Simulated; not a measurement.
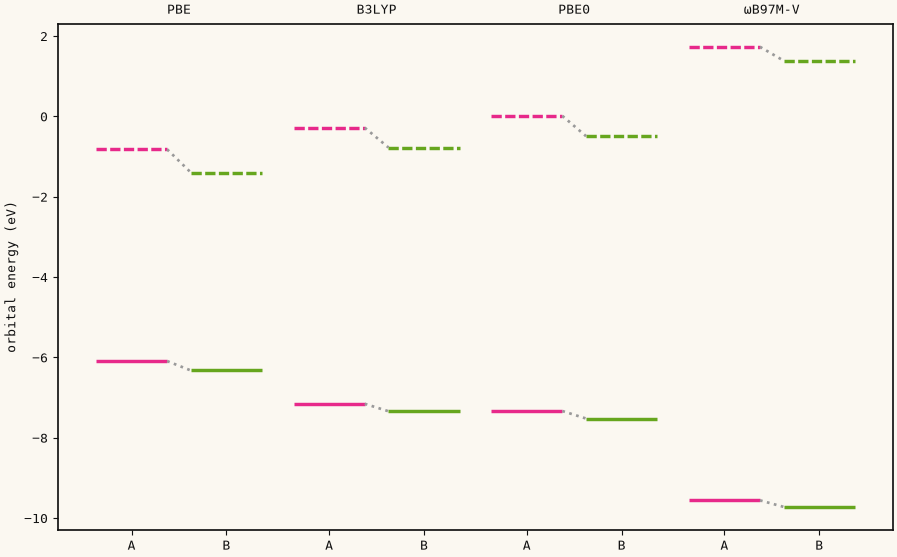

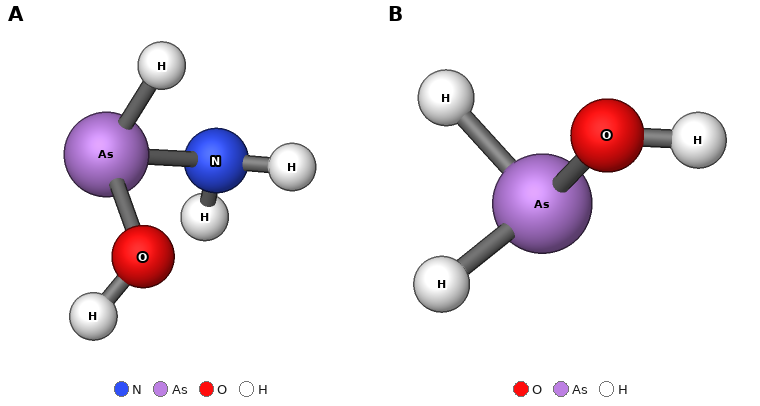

One change: A, AsNH₄O (SMILES N[AsH]O), becomes B, AsH₃O (SMILES O[AsH2]). NH₂ on As is replaced by H. HOMO (solid) and LUMO (dashed) computed in def2-TZVPP at PBE0-D4/def2-TZVP geometries, both minima by their frequencies, gas phase. Empty levels above zero depend strongly on the basis.

What does the change do to HOMO and LUMO?

PBE: the HOMO falls by 0.23 eV, the LUMO falls by 0.58 eV, and the separation goes from 5.27 to 4.93 eV. B3LYP: the HOMO falls by 0.19 eV, the LUMO falls by 0.49 eV, and the separation goes from 6.87 to 6.57 eV. PBE0: the HOMO falls by 0.19 eV, the LUMO falls by 0.51 eV, and the separation goes from 7.35 to 7.03 eV. ωB97M-V: the HOMO falls by 0.16 eV, the LUMO falls by 0.35 eV, and the separation goes from 11.29 to 11.11 eV.

Do the functionals agree on the effect?

They agree on the direction for both levels; the HOMO shift lies between −0.23 and −0.16 eV and the LUMO shift between −0.58 and −0.35 eV, while the separations themselves differ by up to 6.2 eV between functionals.
